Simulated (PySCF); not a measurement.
System: C$_{5}$H$_{13}$NOSi$_{2}$ (SMILES C=NC1(OC[SiH3])C[SiH2]C1).

The calculation's input:

```
{"job": {"kind": "nmr", "xc": "PBE0", "basis": "pcSseg-1"}, "charge": 0, "multiplicity": 1}
C     -0.639493     1.642534     1.170370
N      0.105846     0.991697     0.407210
C     -0.332593    -0.090863    -0.413212
O      0.643555    -0.330995    -1.378209
C      1.959873    -0.505703    -0.867045
Si     2.570025     0.853609     0.329977
C     -1.697393     0.119449    -1.116553
Si    -2.525882    -1.202377    -0.021370
C     -0.688703    -1.334141     0.468562
H     -1.711991     1.471198     1.284472
H     -0.192695     2.427950     1.763142
H      2.586029    -0.525741    -1.758791
H      2.039977    -1.494672    -0.395838
H      2.235763     0.598264     1.733087
H      2.326955     2.201101    -0.168164
H      4.039957     0.656683     0.283558
H     -1.593586    -0.156413    -2.163175
H     -2.038071     1.151882    -1.079181
H     -3.401385    -0.673804     1.028289
H     -3.111234    -2.352504    -0.702560
H     -0.184086    -2.217681     0.084038
H     -0.401279    -1.210086     1.510546
```

Run with:

```sh
OMP_NUM_THREADS=1 python probes_run.py task.json out
```

Geometry: GFN2-xTB.

All numbers below come from PBE0/pcSseg-1, SCF density, gas phase, non-relativistic in PySCF.

Q: Predict the electron density and electron localisation function between the atoms.

A: C–N (1.25 Å): ρ is about 2.9 e/Å³ halfway; the ELF peaks at about 0.90 between the atoms (a multiple bond).
C–O (1.39 Å): ρ is about 2.2 e/Å³ halfway, with its minimum of 1.9 e/Å³ about 0.5 Å from C; the ELF peaks at about 0.90 between the atoms: a shared but strongly polarised pair.
C–H (1.08 Å): ρ at the midpoint is about 2.1 e/Å³; the ELF climbs to about 1 towards the hydrogen, as it does in any bond to H: an ordinary covalent bond to hydrogen.
C–N (1.43 Å): ρ is about 2.1 e/Å³ halfway; the ELF peaks at about 0.95 between the atoms: a covalent bond.

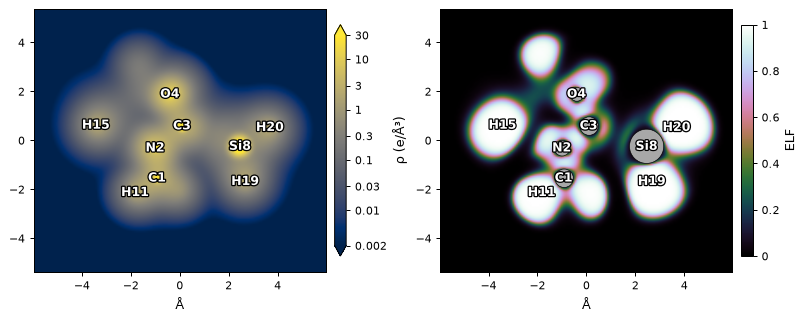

Computed electron density and electron localisation function on the plane of atoms H19, Si8 and H20, in this order. Grey discs cover the atomic cores in the ELF map. 

Timing: the PBE0/pcSseg-1 NMR shielding run behind this (22 atoms in its input) took 2 min (wall time) on one thread of Arm Neoverse N1, with a peak memory of 1.1 GiB. The host was shared with other jobs, which can slow a run.
